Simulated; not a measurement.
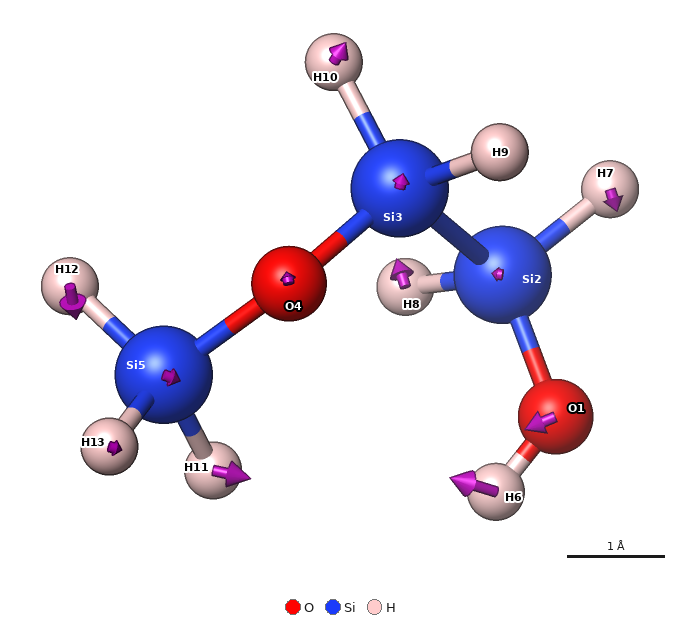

This is a relaxation of Si3H8O2 (coarse preliminary run). The starting structure is drawn; purple arrows show the displacements, at their true length. The two geometries are superimposed by the best rigid fit.

A ball-and-stick model, seen from a free direction.

The start comes from a force field.

These are results of RKS PBE-D4/def2-SVP, not measurements.

The input:
```yaml
crystal:
  periodic: [false, false, false]
  atoms:
    - {symbol: O, position_ang: [-2.169400, 0.860300, 0.958700]}
    - {symbol: Si, position_ang: [-1.172500, -0.248700, 1.529400]}
    - {symbol: Si, position_ang: [1.017900, 0.255500, 0.947300]}
    - {symbol: O, position_ang: [1.263100, 0.585400, -0.665600]}
    - {symbol: Si, position_ang: [0.814800, -0.128300, -2.133200]}
    - {symbol: H, position_ang: [-2.398200, 0.895600, -0.008000]}
    - {symbol: H, position_ang: [-1.303900, -0.354400, 3.005300]}
    - {symbol: H, position_ang: [-1.507600, -1.517100, 0.889800]}
    - {symbol: H, position_ang: [1.523700, 1.460000, 1.761600]}
    - {symbol: H, position_ang: [1.932400, -0.893900, 1.324900]}
    - {symbol: H, position_ang: [-0.675000, -0.229000, -2.186800]}
    - {symbol: H, position_ang: [1.424600, -1.469600, -2.169900]}
    - {symbol: H, position_ang: [1.270600, 0.749500, -3.238500]}
basis:
  gaussian: {orbitals: def2-SVP}
hamiltonian: {xc: pbe, dispersion: d4}
relax: {f_tol: 0.03, max_steps: 200}
```

Run as
```bash
dft run in.yaml --threads 4 --pin off --events-out ev --progress --plain --max-ram 10444MiB
```

Which element moves most?

Hydrogen: up to 0.58 Å, against 0.36 Å for oxygen.

What did the optimiser do to the structure, and how much energy did it gain?

The atom that moves furthest after the best rigid fit is H6 (0.58 Å). Largest moves by element: H 0.58 Å, O 0.36 Å, Si 0.20 Å. Among the contacts that change: O1–Si2 1.597 → 1.690 Å, Si2–H8 1.460 → 1.515 Å, Si2–Si3 2.322 → 2.368 Å, Si3–H9 1.539 → 1.504 Å. Bond angles that change, for instance: Si2–O1–H6 121.1° → 113.1°, Si2–Si3–O4 115.1° → 107.8°, O1–Si2–H8 107.7° → 112.3°. Among other motions, groups turn about O1–Si2 by about 20°. After 11 geometry steps the energy has fallen by 0.325 eV. Largest force component: 2.5 eV/Å at the start, 0.029 eV/Å at the end.

Timing: the run behind this (13 atoms in its input) took 19 s of wall time on 4 threads of Arm Neoverse V1. The host was shared, so the time is rough. The program was a development build.
